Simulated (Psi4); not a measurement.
**Molecular dynamics of BNH₃ (part 1 of 2)**

The run: molecular dynamics of BNH₃, multiplicity 2, SMILES B[NH]. Method and program: MP2/6-311G**, UHF (Psi4 1.11).

The geometry comes from this level: PBE0-D4/def2-TZVP.

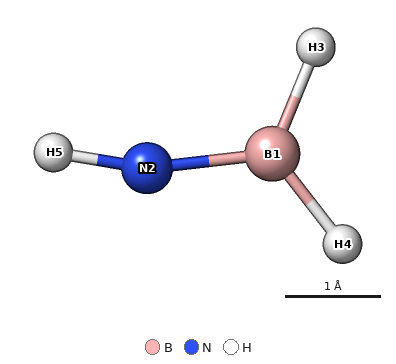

*The input geometry (ball-and-stick view, seen on its broad side; atoms are numbered from 1 in the order of the input).*

Bond lengths as drawn: B–H 1.20 to 1.21 Å, B–N 1.33 Å and H–N 1.00 Å.

### Input (bh3n_ase.py)
```python
import numpy as np
from ase.calculators.psi4 import Psi4
from ase import Atoms
from ase import units
from ase.md.velocitydistribution import MaxwellBoltzmannDistribution, Stationary
from ase.md.verlet import VelocityVerlet

atoms = Atoms(['B', 'N', 'H', 'H', 'H'], positions=[
    [-0.310800, -0.370100, -0.091600],
    [0.531200, 0.655200, -0.019800],
    [-0.414800, -1.107400, 0.862500],
    [-0.964100, -0.573100, -1.081900],
    [1.208400, 1.321700, 0.289300],
])
calc = Psi4(atoms=atoms, method='mp2', basis='6-311G**', memory='1600MB', num_threads=1, charge=0, multiplicity=2, label='psi4-calc', reference='uhf')
calc.psi4.set_options({'freeze_core': True})
atoms.calc = calc

MaxwellBoltzmannDistribution(atoms, temperature_K=300.0, rng=np.random.default_rng(155))
Stationary(atoms)
dyn = VelocityVerlet(atoms, 0.25 * units.fs)
def show():
    ep, ek = atoms.get_potential_energy(), atoms.get_kinetic_energy()
    print(f'step {dyn.nsteps:3d}  Epot {ep:14.6f}  Ekin {ek:9.6f}  Etot {ep + ek:14.6f} eV  T {atoms.get_temperature():7.1f} K')
dyn.attach(show)
dyn.run(25)
```

Run as:
```bash
python bh3n_ase.py
```

### Output
```
gradient() will perform analytic gradient computation.
    For method 'MP2', SCF Algorithm Type (re)set to DISK_DF.

   => Loading Basis Set <=

    Name: 6-311G**
    Role: ORBITAL
    Keyword: BASIS

         ---------------------------------------------------------
                                   SCF
                              UHF Reference
                        1 Threads,   1525 MiB Core
         ---------------------------------------------------------

  ==> Geometry <==

    Molecular point group: c1
    Full point group: C1

    Geometry (in Angstrom), charge = 0, multiplicity = 2:

       Center              X                  Y                   Z               Mass
    ------------   -----------------  -----------------  -----------------  -----------------
         B           -0.439260343802    -0.591838294626    -0.023283235832    11.009305360000
         N            0.387834983955     0.521879182899    -0.021966508606    14.003074004430
         H           -0.454752785382    -1.183380656914     1.023199573221     1.007825032230
         H           -1.148491438601    -0.790602317443    -0.956360126478     1.007825032230
         H            1.012932706264     1.187949402171     0.492712936501     1.007825032230

  Running in c1 symmetry.

  Rotational constants: A =      6.69144  B =      0.95417  C =      0.83644 [cm^-1]
  Rotational constants: A = 200604.20242  B =  28605.32571  C =  25075.78703 [MHz]
  Nuclear repulsion =   26.401470233141790

  Charge       = 0
  Multiplicity = 2
  Electrons    = 15
  Nalpha       = 8
  Nbeta        = 7

  ==> Algorithm <==

  SCF Algorithm Type is DISK_DF.
  DIIS enabled.
  MOM disabled.
  Fractional occupation disabled.
  Guess Type is SAD.
  Energy threshold   = 1.00e-10
  Density threshold  = 1.00e-10
  Integral threshold = 1.00e-12

  ==> Primary Basis <==

  Basis Set: 6-311G**
    Blend: 6-311G**
    Number of shells: 28
    Number of basis functions: 54
    Number of Cartesian functions: 56
    Spherical Harmonics?: true
    Max angular momentum: 2

   => Loading Basis Set <=

    Name: (6-311G** AUX)
    Role: JKFIT
    Keyword: DF_BASIS_SCF

  ==> Integral Setup <==

  ==> DiskDFJK: Density-Fitted J/K Matrices <==

    J tasked:                  Yes
    K tasked:                  Yes
    wK tasked:                  No
    Integrals threads:           1
    Memory [MiB]:             1144
    Algorithm:                Core
    Integral Cache:           SAVE
    Schwarz Cutoff:          1E-12
    Fitting Condition:       1E-10

   => Auxiliary Basis Set <=

  Basis Set: (6-311G** AUX)
    Blend: CC-PVTZ-JKFIT
    Number of shells: 80
    Number of basis functions: 248
    Number of Cartesian functions: 297
    Spherical Harmonics?: true
    Max angular momentum: 4

  Minimum eigenvalue in the overlap matrix is 8.8252273263E-03.
  Reciprocal condition number of the overlap matrix is 1.8117722783E-03.
    Using symmetric orthogonalization.

  ==> Pre-Iterations <==

  SCF Guess: Superposition of Atomic Densities via on-the-fly atomic UHF (no occupation information).

   -------------------------
    Irrep   Nso     Nmo
   -------------------------
     A         54      54
   -------------------------
    Total      54      54
   -------------------------

  ==> Iterations <==

                           Total Energy        Delta E     RMS |[F,P]|

   @DF-UHF iter SAD:   -79.83075975243821   -7.98308e+01   0.00000e+00
   @DF-UHF iter   1:   -80.74618064223623   -9.15421e-01   6.64484e-03 DIIS/ADIIS
   @DF-UHF iter   2:   -80.81169715222084   -6.55165e-02   4.78057e-03 DIIS/ADIIS
   @DF-UHF iter   3:   -80.84605780044190   -3.43606e-02   1.20685e-03 DIIS/ADIIS
   @DF-UHF iter   4:   -80.85586040310906   -9.80260e-03   5.65456e-04 DIIS/ADIIS
   @DF-UHF iter   5:   -80.85840354118614   -2.54314e-03   2.45208e-04 DIIS/ADIIS
   @DF-UHF iter   6:   -80.85879758368368   -3.94042e-04   1.15213e-04 DIIS/ADIIS
   @DF-UHF iter   7:   -80.85888809951570   -9.05158e-05   4.74242e-05 DIIS
   @DF-UHF iter   8:   -80.85890720242362   -1.91029e-05   2.73224e-05 DIIS
   @DF-UHF iter   9:   -80.85891656780510   -9.36538e-06   1.17798e-05 DIIS
   @DF-UHF iter  10:   -80.85891833146221   -1.76366e-06   5.01658e-06 DIIS
   @DF-UHF iter  11:   -80.85891863381657   -3.02354e-07   2.32352e-06 DIIS
   @DF-UHF iter  12:   -80.85891871410465   -8.02881e-08   1.46439e-06 DIIS
   @DF-UHF iter  13:   -80.85891874885249   -3.47478e-08   1.21313e-06 DIIS
   @DF-UHF iter  14:   -80.85891880820131   -5.93488e-08   6.28087e-07 DIIS
   @DF-UHF iter  15:   -80.85891882611129   -1.79100e-08   1.70119e-07 DIIS
   @DF-UHF iter  16:   -80.85891882662185   -5.10553e-10   7.61693e-08 DIIS
   @DF-UHF iter  17:   -80.85891882667134   -4.94964e-11   2.43809e-08 DIIS
   @DF-UHF iter  18:   -80.85891882667522   -3.87956e-12   6.35992e-09 DIIS
   @DF-UHF iter  19:   -80.85891882667545   -2.27374e-13   3.02482e-09 DIIS
   @DF-UHF iter  20:   -80.85891882667542    2.84217e-14   1.37798e-09 DIIS
   @DF-UHF iter  21:   -80.85891882667543   -1.42109e-14   5.81390e-10 DIIS
   @DF-UHF iter  22:   -80.85891882667545   -1.42109e-14   1.58467e-10 DIIS
   @DF-UHF iter  23:   -80.85891882667551   -5.68434e-14   5.72170e-11 DIIS
  Energy and wave function converged.

  ==> Post-Iterations <==

   @Spin Contamination Metric:   2.500924820E-02
   @S^2 Expected:                7.500000000E-01
   @S^2 Observed:                7.750092482E-01
   @S   Expected:                5.000000000E-01
   @S   Observed:                5.000000000E-01

    Orbital Energies [Eh]
    ---------------------

    Alpha Occupied:

       1A    -15.598748     2A     -7.600175     3A     -1.167902
       4A     -0.745931     5A     -0.607873     6A     -0.571441
       7A     -0.470873     8A     -0.443585

    Alpha Virtual:

       9A      0.141343    10A      0.155389    11A      0.218139
      12A      0.266023    13A      0.278501    14A      0.378454
      15A      0.401627    16A      0.474876    17A      0.512794
      18A      0.678278    19A      0.717467    20A      0.812844
      21A      0.843049    22A      0.853646    23A      0.972708
      24A      1.044788    25A      1.115595    26A      1.128289
      27A      1.271480    28A      1.294075    29A      1.547282
      30A      1.650297    31A      1.692768    32A      1.854981
      33A      1.857819    34A      1.977382    35A      2.129754
      36A      2.151418    37A      2.175788    38A      2.252081
      39A      2.321484    40A      2.412376    41A      2.482727
      42A      2.741184    43A      2.804395    44A      2.852684
      45A      2.870394    46A      2.920732    47A      3.054624
      48A      3.112544    49A      3.560151    50A      4.167662
      51A      4.295457    52A      5.115495    53A     15.520589
      54A     36.852222

    Beta Occupied:

       1A    -15.563027     2A     -7.603440     3A     -1.044386
       4A     -0.726208     5A     -0.559024     6A     -0.497387
       7A     -0.410457

    Beta Virtual:

       8A      0.096514     9A      0.145821    10A      0.165719
      11A      0.219467    12A      0.275360    13A      0.283557
      14A      0.382341    15A      0.429140    16A      0.464586
      17A      0.534308    18A      0.694163    19A      0.726660
      20A      0.846357    21A      0.871770    22A      0.902932
      23A      0.974051    24A      1.088863    25A      1.134361
      26A      1.156494    27A      1.273463    28A      1.308715
      29A      1.563652    30A      1.662819    31A      1.710865
      32A      1.862083    33A      1.889622    34A      1.997199
      35A      2.126724    36A      2.161195    37A      2.187637
      38A      2.268361    39A      2.375240    40A      2.476295
      41A      2.512657    42A      2.760283    43A      2.825530
      44A      2.861759    45A      2.879454    46A      2.947106
      47A      3.077176    48A      3.142444    49A      3.590173
      50A      4.200562    51A      4.397795    52A      5.137304
      53A     15.518205    54A     36.875359

    Final Occupation by Irrep:
              A
    DOCC [     7 ]
    SOCC [     1 ]
    NA   [     8 ]
    NB   [     7 ]

  @DF-UHF Final Energy:   -80.85891882667551

   => Energetics <=

    Nuclear Repulsion Energy =             26.4014702331417901
    One-Electron Energy =                -160.9103184535830167
    Two-Electron Energy =                  53.6499293937657242
    Total Energy =                        -80.8589188266755059

  UHF NO Occupations:
  HONO-2 :    6  A 1.9972807
  HONO-1 :    7  A 1.9925380
  HONO-0 :    8  A 1.0000000
  LUNO+0 :    9  A 0.0074620
  LUNO+1 :   10  A 0.0027193
  LUNO+2 :   11  A 0.0014705
  LUNO+3 :   12  A 0.0006330

Computation Completed

Properties will be evaluated at   0.000000,   0.000000,   0.000000 [a0]

Properties computed using the SCF density matrix

 Multipole Moments:

 ------------------------------------------------------------------------------------
     Multipole            Electronic (a.u.)      Nuclear  (a.u.)        Total (a.u.)
 ------------------------------------------------------------------------------------

 L = 1.  Multiply by 2.5417464519 to convert [e a0] to [Debye]
 Dipole X            :          0.4955903           -0.1356225            0.3599677
 Dipole Y            :          0.5776660           -0.1739885            0.4036774
 Dipole Z            :         -0.3167818            0.5468313            0.2300495
 Magnitude           :                                                    0.5877542

 ------------------------------------------------------------------------------------

	total time  =          1 seconds =       0.02 minutes
  Constructing Basis Sets for DFOCC...

   => Loading Basis Set <=

    Name: (6-311G** AUX)
    Role: JKFIT
    Keyword: DF_BASIS_SCF

   => Loading Basis Set <=

    Name: (6-311G** AUX)
    Role: RIFIT
    Keyword: DF_BASIS_CC

  Module DFOCC Options:
  ----------------------------------------------------------------------------
  ACTIVE                        => (empty)
  BASIS_RELATIVISTIC            => (empty)
  BENCH                         => (empty)
  CC_DIIS_MAX_VECS              => (empty)
  CC_DIIS_MIN_VECS              => (empty)
  CC_LAMBDA                     => (empty)
  CC_MAXITER                    => (empty)
  CC_TYPE                       => (empty)
  CHOLESKY                      => (empty)
  CHOLESKY_TOLERANCE            => (empty)
  CI_TYPE                       => (empty)
  COMPUT_S2                     => (empty)
  CUBEPROP_BASIS_FUNCTIONS      => (empty)
  CUBEPROP_FILEPATH             => (empty)
  CUBEPROP_ISOCONTOUR_THRESHOLD => (empty)
  CUBEPROP_ORBITALS             => (empty)
  CUBEPROP_TASKS                => (empty)
  CUBIC_BASIS_TOLERANCE         => (empty)
  CUBIC_BLOCK_MAX_POINTS        => (empty)
  CUBIC_GRID_OVERAGE            => (empty)
  CUBIC_GRID_SPACING            => (empty)
  CUTOFF                        => (empty)
  DDX                           => (empty)
  DEBUG                         => (empty)
  DERTYPE                       => FIRST           !
  DF_BASIS_CC                   => (empty)
  DIE_IF_NOT_CONVERGED          => (empty)
  DKH_ORDER                     => (empty)
  DOCC                          => (empty)
  DO_DIIS                       => (empty)
  DO_LEVEL_SHIFT                => (empty)
  DO_SCS                        => FALSE           !
  DO_SOS                        => FALSE           !
  E3_SCALE                      => (empty)
  EKT_IP                        => (empty)
  EXTERNAL_POTENTIAL_SYMMETRY   => (empty)
  E_CONVERGENCE                 => 1e-08           !
  FREEZE_CORE                   => 1               !
  FREEZE_CORE_POLICY            => (empty)
  FROZEN_DOCC                   => (empty)
  FROZEN_UOCC                   => (empty)
  HESS_TYPE                     => (empty)
  INTEGRAL_CUTOFF               => (empty)
  INTEGRAL_PACKAGE              => (empty)
  LEVEL_SHIFT                   => (empty)
  LINEQ_SOLVER                  => (empty)
  LITERAL_CFOUR                 => (empty)
  LS_THC_BASIS_TOLERANCE        => (empty)
  LS_THC_DF                     => (empty)
  LS_THC_PRUNING_SCHEME         => (empty)
  LS_THC_RADIAL_POINTS          => (empty)
  LS_THC_SPHERICAL_POINTS       => (empty)
  LS_THC_S_EPSILON              => (empty)
  LS_THC_WEIGHTS_TOLERANCE      => (empty)
  MAT_NUM_COLUMN_PRINT          => (empty)
  MAX_MOGRAD_CONVERGENCE        => (empty)
  MAX_RADIAL_MOMENT             => (empty)
  MBIS_D_CONVERGENCE            => (empty)
  MBIS_MAXITER                  => (empty)
  MBIS_PRUNING_SCHEME           => (empty)
  MBIS_RADIAL_POINTS            => (empty)
  MBIS_SPHERICAL_POINTS         => (empty)
  MOLDEN_WITH_VIRTUAL           => (empty)
  MOLDEN_WRITE                  => (empty)
  MO_DIIS_NUM_VECS              => (empty)
  MO_MAXITER                    => (empty)
  MO_STEP_MAX                   => (empty)
  MP2_AMP_TYPE                  => (empty)
  MP2_OS_SCALE                  => (empty)
  MP2_SOS_SCALE                 => (empty)
  MP2_SOS_SCALE2                => (empty)
  MP2_SS_SCALE                  => (empty)
  MP2_TYPE                      => (empty)
  MP_TYPE                       => (empty)
  NAT_ORBS                      => FALSE           !
  NUM_FROZEN_DOCC               => (empty)
  NUM_FROZEN_UOCC               => (empty)
  NUM_GPUS                      => (empty)
  OCC_ORBS_PRINT                => (empty)
  OEPROP                        => (empty)
  OO_SCALE                      => (empty)
  OPT_METHOD                    => (empty)
  ORBITAL_OPTIMIZER_PACKAGE     => (empty)
  ORB_OPT                       => FALSE           !
  ORB_RESP_SOLVER               => (empty)
  ORTH_TYPE                     => (empty)
  PARENT_SYMMETRY               => (empty)
  PCG_BETA_TYPE                 => (empty)
  PCG_CONVERGENCE               => (empty)
  PCG_MAXITER                   => (empty)
  PCM                           => (empty)
  PE                            => (empty)
  PPL_TYPE                      => (empty)
  PRINT                         => (empty)
  PRINT_NOONS                   => (empty)
  PROPERTIES                    => (empty)
  PROPERTIES_ORIGIN             => (empty)
  PUREAM                        => (empty)
  QCHF                          => (empty)
  QC_MODULE                     => (empty)
  RAS1                          => (empty)
  RAS2                          => (empty)
  RAS3                          => (empty)
  RAS4                          => (empty)
  READ_SCF_3INDEX               => (empty)
  REGULARIZATION                => (empty)
  REG_PARAM                     => (empty)
  RELATIVISTIC                  => (empty)
  REMP_A                        => (empty)
  RESTRICTED_DOCC               => (empty)
  RESTRICTED_UOCC               => (empty)
  RMS_MOGRAD_CONVERGENCE        => (empty)
  R_CONVERGENCE                 => (empty)
  SCF_TYPE                      => DISK_DF         !
  SCREENING                     => (empty)
  SCS_TYPE                      => (empty)
  SOCC                          => (empty)
  SOS_TYPE                      => (empty)
  TRIPLES_IABC_TYPE             => (empty)
  WFN                           => (empty)
  WFN_TYPE                      => DF-OMP2         !
  WRITER_FILE_LABEL             => (empty)
  ZORA_BASIS_TOLERANCE          => (empty)
  ZORA_NR_DEBUG                 => (empty)
  ZORA_PRUNING_SCHEME           => (empty)
  ZORA_RADIAL_POINTS            => (empty)
  ZORA_SPHERICAL_POINTS         => (empty)

	Warning: cc_lambda option is changed to TRUE
	For this residual convergence, default PCG convergence is:     1.00e-07
	For this energy convergence, default residual convergence is:     3.16e-07
```

Timing: the Psi4 run behind this (5 atoms in its input) needed 44 s on one thread of Intel Xeon 6975P-C (Granite Rapids). The host was shared with other jobs.
